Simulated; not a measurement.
Nudged elastic band of TaH3Cl3OF (part 2 of 2)

The same run, continued: TaH3Cl3OF; RHF/def2-SVP. The run did not end well. It belongs to a series of runs on one base structure; here: band between the two ends.

Geometry of the input (Å):
```
Ta -0.1832  0.4124  0.0066
O  1.6638  0.3154  -0.0807
H  2.3815  0.1571  0.5184
F  -0.0528  0.0791  1.8606
Cl -0.3563  0.8230  -2.3020
Cl -1.1624  2.4469  0.5184
Cl -1.4250  -1.5348  -0.1728
H  1.7459  -3.3403  -0.7955
H  2.3293  -2.9351  -1.0264
```

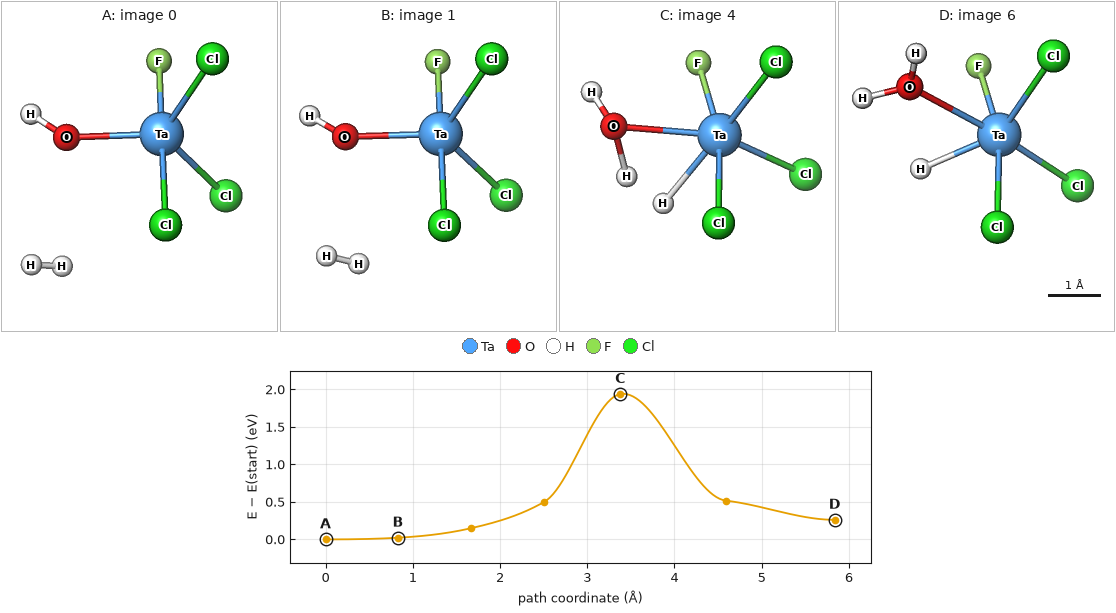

Fig. 1: Images of the last band (counted from 0; ball-and-stick, seen at a tilt) above the energy along the path; the line is a cubic interpolation that uses the forces. The highest image is number 4, 1.939 eV above the start and 1.678 eV above the end (the climbing image); the end lies 0.261 eV above the start. The path is 5.84 Å long. The band had not converged after 60 iterations.

```
Unfinished report: {"positions_ang":[[-0.0022305617824998655,-0.21039061274769288,-0.14534709948466176],[2.0689171670729904,-0.08060823590390533,-0.18276559829316294],[2.5087392770690324,-0.17310800860183617,0.6563012911588998],[0.41557555923583767,-0.44266806469301606,1.680447339388477],[0.015367759062334252,0.14810262856595183,-2.4583887239560576],[-0.9149901186480028,1.8862059418152994,0.2179631071436103],[-1.802503654976465,-1.646414410299519,0.039643008965404306],[0.940902680525057,-1.837853614852704,-0.7180567777168697],[1.7109228924417157,-1.219663613282578,-0.5629955472056409]],"unchecked":["starts","cluster_reference","orbital_swaps","neighbouring_geometries","increment"],"mean_field":{"relativity":"none","state":{"energy":{"ev":-43825.1836270942,"hartree":-1610.545792519325},"converged":true,"gradient_ev":0.000013713132548740718,"stability":{"kind":"minimum","curvature_ev":26.84366865915721},"curvature_floor_ev":0.00030000000000000003,"spin_squared":-4.263256414560601e-14},"others":[],"fillings":{"estimated":0,"unestimated":0,"tried":0,"untried":0,"excluded_magnetic_sites":0},"n_dropped_functions":0,"n_trapped_functions":0,"passes":{"evaluations":5,"products":36},"factors":{"origin":"Cholesky decomposition","count":1306,"bound_ev":0.001186570488326957},"gradient_stop_ev":0.00009,"reference_kind":"stationary","symmetry":{"irreps":["A"],"axes":[[0.9999923693173647,0.0036823053069186926,-0.0013045821821162946],[-0.0036880919351881783,0.9999832471047803,-0.004461332497989038],[0.001288132338254418,0.004466109874001269,0.9999891972304864]],"occupied":[{"A":42},{"A":42}]},"held":{"pivots":1306,"left_out":0,"joined":0},"density_repulsion":{"missed_ev":0.000015540202934224696,"excess_ev":3.0949910183940616e-8,"most_excess_ev":0.0002268,"are_drawn_again":false,"n_first_factors":1306,"energy_change_ev":0.0,"n_dropped_ends":0}},"factors":{"origin":"Cholesky decomposition","count":1306,"bound_ev":0.001186570488326957},"n_frozen":0,"n_occupied":[42,42],"n_virtual":[87,87],"reference":{"ev":-43825.1836270942,"hartree":-1610.545792519325},"total":{"ev":-43825.1836270942,"hartree":-1610.545792519325},"forces_ev_per_angstrom":[[0.041902408755438686,0.10308999866296581,0.01695971168259413],[-0.08357836656532686,0.1432604572129485,-0.0857627534958941],[0.02567741013235094,0.14313146323111628,-0.03627307286354296],[0.024415079317830428,-0.1330018356644314,-0.031017685015286026],[0.028191498818155337,-0.050478792487740766,-0.00875246208164902],[-0.008936781825864217,0.06727848294482117,0.1139402488464051],[0.05165002494406716,0.07824817442828441,-0.12283145690750906],[0.13442220556221043,-0.13433627401317724,0.10001157792727029],[-0.21374347913723094,-0.21719167431917552,0.053725891905808794]],"charge_distribution":{"dipole_moment_e_ang":[0.4813250563813632,-0.19242001478967916,0.20218722271395428],"mulliken_charges_e":[1.6869112604147567,-0.5464196997487232,0.25595534567533096,-0.48520509578914606,-0.36038280720871185,-0.3089140585434258,-0.294912921942462,-0.24968056919253767,0.3026485463348564],"lowdin_charges_e":[-1.042655433440789,0.14673675906079797,0.010918508257260151,-0.05093208126780269,0.275230249230912,0.308188171363561,0.32489949352898506,-0.04230832464798051,0.06992265791503549]},"n_threads":2,"memory_gib":2.556818182580173,"seconds":{"hamiltonian":3.033978921,"orbitals":0.0,"second_order":0.0,"solver_start":0.0,"cycles":0.0,"cycle":0.0,"perturbative":0.0,"full_ci_increment":0.0,"forces":0.0}}
this run last wrote the band of iteration 60 to [file]
Error: NEB band did not converge after 60 iterations: max|band force component| = 1.18e0 eV/Å (threshold 3.0e-2); raise `neb.max_iterations` in a new run, which can start from the last band evaluated (`neb.initial_path`, with `crystal.atoms` and `neb.final_atoms` set to its first and last images), add images, or start from endpoints closer to local minima. Where this run's directory can be resumed (`checkpoint.write`), a resume goes on for up to `neb.max_iterations` more; to start a new run from the last band, take its images' positions from the `neb_iteration` event of iteration 60 (`data.images[].positions_ang`), in the event stream of the run that computed that iteration (not this run's, if it was resumed behind it). With `checkpoint.write`, `steps/00-neb/state/checkpoint.json` in the run directory holds the last saved band, under `neb.evaluated.images[].positions_ang` (a band under a hybrid functional on support functions is neither saved nor resumed: `neb.initial_path` says where its path is): check the last entry of `neb.iterations` there, which is earlier than 60 if that iteration was not saved or its write failed. If the band's step has no `state` directory and holds `state.next`, a write was cut short, and the file is under `state.next` instead (behind a loss of power it can be under `state.prev`)
this run wrote the band of iteration 60 to [file] as well, whether or not its events were kept: a new run's `neb.initial_path` can list its `images[].positions_ang`
a run's events are kept only if it was started with --events-out <file>, and are in that file
```

### The last band as extended XYZ (Å, eV, eV/Å)
```
9
Properties=species:S:1:pos:R:3:forces:R:3 image=0 energy=-43827.12262
Ta   -0.1832    0.4124    0.0066    0.0239  -0.0069   0.0205
O     1.6638    0.3154   -0.0807   -0.0115   0.0074  -0.0111
H     2.3815    0.1571    0.5184   -0.0052  -0.0001  -0.0023
F    -0.0528    0.0791    1.8606   -0.0109  -0.0005  -0.0083
Cl   -0.3563    0.8230   -2.3020    0.0003  -0.0013   0.0046
Cl   -1.1624    2.4469    0.5184    0.0029  -0.0002  -0.0024
Cl   -1.4250   -1.5348   -0.1728    0.0003   0.0016  -0.0022
H     1.7459   -3.3403   -0.7955    0.0003   0.0023   0.0016
H     2.3293   -2.9351   -1.0264   -0.0001  -0.0023  -0.0005
9
Properties=species:S:1:pos:R:3:forces:R:3 image=1 energy=-43827.10012
Ta   -0.1106    0.2915    0.0070   -0.0864   0.0138  -0.0069
O     1.7375    0.2217   -0.0366    0.1827  -0.0293   0.1109
H     2.4458    0.0381    0.5706   -0.1248   0.0620  -0.0971
F    -0.0152    0.0373    1.8750   -0.0023   0.0011   0.0088
Cl   -0.2296    0.5635   -2.3261   -0.0091   0.0084  -0.0007
Cl   -1.1110    2.3409    0.3872    0.0086   0.0124   0.0081
Cl   -1.3721   -1.6522   -0.0920   -0.0107   0.0121  -0.0008
H     1.4891   -2.9108   -0.8771    0.0266  -0.0481  -0.0044
H     2.1068   -2.5063   -0.9812    0.0155  -0.0324  -0.0179
9
Properties=species:S:1:pos:R:3:forces:R:3 image=2 energy=-43826.97460
Ta   -0.0310    0.1700    0.0222    0.1926   0.0382   0.0579
O     1.8332    0.2009    0.0475   -0.8710   0.2319  -0.5718
H     2.5203   -0.0380    0.6344    0.5880  -0.1255   0.5544
F     0.0527   -0.0465    1.8964   -0.0316   0.0233  -0.0097
Cl   -0.0693    0.2651   -2.3287   -0.0197   0.0345   0.0321
Cl   -1.0649    2.2080    0.2599    0.0029   0.0605   0.0479
Cl   -1.3974   -1.7137    0.0217   -0.0070   0.0450  -0.0214
H     1.2438   -2.5237   -1.0219    0.0805  -0.1666  -0.0280
H     1.8534   -2.0985   -1.0048    0.0653  -0.1413  -0.0614
9
Properties=species:S:1:pos:R:3:forces:R:3 image=3 energy=-43826.62128
Ta    0.0579    0.0046   -0.0627    0.0461   0.2186   0.0529
O     1.9364    0.1976   -0.0232   -0.1409   0.3401   0.0796
H     2.5338   -0.0917    0.6566   -0.0084   0.2247  -0.0422
F     0.2673   -0.2830    1.7947   -0.0505  -0.1024   0.0224
Cl    0.0032    0.1533   -2.4105   -0.0082  -0.0131   0.0209
Cl   -1.0204    1.9941    0.2222    0.0149   0.1490   0.1344
Cl   -1.5348   -1.7147    0.0316    0.1012   0.0680  -0.1259
H     1.0494   -2.1369   -0.8810    0.1113  -0.3632  -0.0109
H     1.6479   -1.6996   -0.8009   -0.0654  -0.5218  -0.1313
9
Properties=species:S:1:pos:R:3:forces:R:3 image=4 energy=-43825.18363
Ta   -0.0022   -0.2104   -0.1453    0.0419   0.1031   0.0170
O     2.0689   -0.0806   -0.1828   -0.0836   0.1433  -0.0858
H     2.5087   -0.1731    0.6563    0.0257   0.1431  -0.0363
F     0.4156   -0.4427    1.6804    0.0244  -0.1330  -0.0310
Cl    0.0154    0.1481   -2.4584    0.0282  -0.0505  -0.0088
Cl   -0.9150    1.8862    0.2180   -0.0089   0.0673   0.1139
Cl   -1.8025   -1.6464    0.0396    0.0517   0.0782  -0.1228
H     0.9409   -1.8379   -0.7181    0.1344  -0.1343   0.1000
H     1.7109   -1.2197   -0.5630   -0.2137  -0.2172   0.0537
9
Properties=species:S:1:pos:R:3:forces:R:3 image=5 energy=-43826.60625
Ta   -0.2266   -0.4050   -0.1623   -0.0441  -0.0502   0.0304
O     2.0773   -0.1251   -0.1912   -0.4147  -0.3777  -1.1825
H     2.4887   -0.0018    0.6384    0.4310   0.2310   0.9717
F     0.2934   -0.6881    1.6284   -0.0329  -0.1555  -0.0416
Cl   -0.1201   -0.0161   -2.4757   -0.0223  -0.1178  -0.0158
Cl   -0.3913    1.9374    0.2563    0.1786  -0.0475   0.0397
Cl   -2.2344   -1.4726   -0.0003   -0.1357   0.1058  -0.0177
H     0.6007   -1.8973   -0.5748   -0.0118  -0.0271   0.0607
H     2.4530   -0.9078   -0.5920    0.0519   0.4390   0.1550
9
Properties=species:S:1:pos:R:3:forces:R:3 image=6 energy=-43826.86157
Ta   -0.2437   -0.5013   -0.1324   -0.0007   0.0034  -0.0035
O     2.0360   -0.2447   -0.0976    0.0002   0.0005   0.0007
H     2.4616    0.5818    0.0987   -0.0009   0.0006  -0.0004
F     0.0053   -1.1133    1.6255   -0.0003  -0.0010   0.0026
Cl   -0.1715   -0.1156   -2.4583    0.0005  -0.0003   0.0025
Cl    0.0833    1.7816    0.4698    0.0002  -0.0003   0.0001
Cl   -2.4681   -1.0732   -0.1080   -0.0005   0.0001  -0.0005
H     0.5672   -1.9765   -0.5582    0.0011  -0.0024   0.0001
H     2.6707   -0.9152   -0.3127    0.0004  -0.0006  -0.0016
```

### What the run reported

| quantity | value |
| --- | --- |
| outcome | not converged |
| highest image above the start (band not converged) | 1.939 eV |
| highest image above the end | 1.678 eV |
| hardware | 2 threads of AMD EPYC (Zen 3), 32 GiB of memory available, shared host |
| wall time | 16 min (CPU time 31 min) |
| peak memory | 0.36 GiB |

### Diagnosis

The run did not converge: “NEB band did not converge after 60 iterations: max|band force component| = 1.18e0 eV/Å (threshold 3.0e-2); raise `neb.max_iterations` in a new run, which can start from the last band evaluated (`neb.initial_path`, with `crystal.atoms` and `neb.final_atoms` set to its first and last images), add images, or start from endpoints closer to local minima …” Its last values aren't those of a finished run.
